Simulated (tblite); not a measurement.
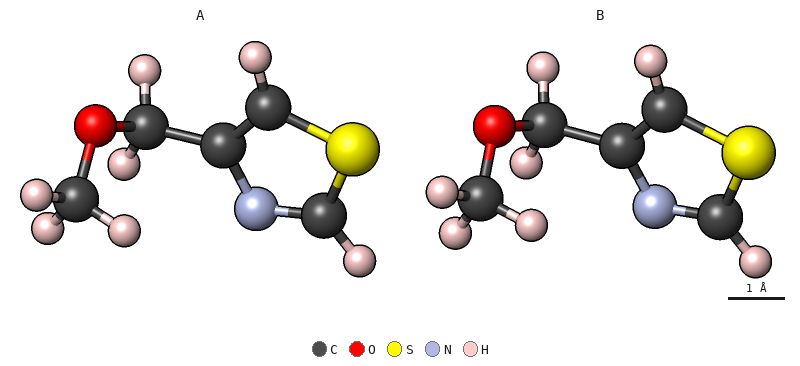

Two geometries of C5H7NOS, drawn at one scale. One is the start of a relaxation, the other its converged end. A ball-and-stick model, seen face on.

Computed with tblite, GFN2-xTB geometry optimisation, gas phase. 

Question: Which one is relaxed?

Answer: Structure B is the relaxed one. An H atom moves most after the best rigid fit: 0.17 Å. By element the largest moves are H 0.17 Å, S 0.12 Å, C 0.08 Å, O 0.08 Å, N 0.05 Å. Among the contacts that change: C–N 1.403 → 1.359 Å, C–O 1.446 → 1.410 Å, C–S 1.708 → 1.737 Å, C–N 1.306 → 1.280 Å. Bond angles that change, for instance: C–C–H 112.3° → 108.3°, C–O–C 110.9° → 113.3°, H–C–H 107.1° → 109.4°. The energy falls by 0.136 eV in 49 geometry steps.
